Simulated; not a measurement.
# Layer-resolved density of states of Y/Pd(100)

The density of states of Y/Pd(100), projected onto the atoms of each layer (PBEsol, 6 × 6 k-points in the plane). Symbols along the top name the layers, the dashed line is the Fermi level. The brightest or darkest 1 % of values share one colour.

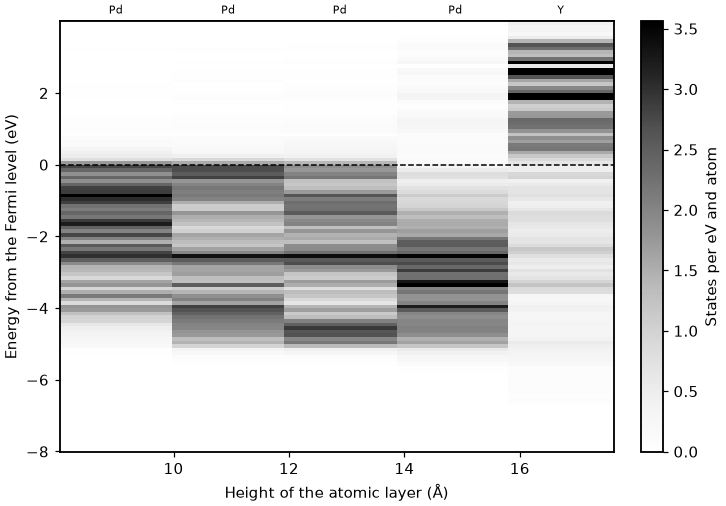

Within 1 eV of the Fermi level the Pd layer at 9.0 Å has the most states, 1.52 per eV and atom, and the Pd layer at 14.9 Å the fewest, 0.42. There is one Y atom to 15.1 Å² of surface. Y sits on the upper face alone, in hollows; whether it would rather sit elsewhere isn't told here. The lower face is bare.

Unless a measurement is named, the values are calculated.

Measured cost: 7.5 min on 4 threads of Arm Neoverse V1, shared host (relaxation of atoms and DOS, PBEsol, YPd8, 18 atoms, k-mesh 6×6×1, cutoff 420 eV).
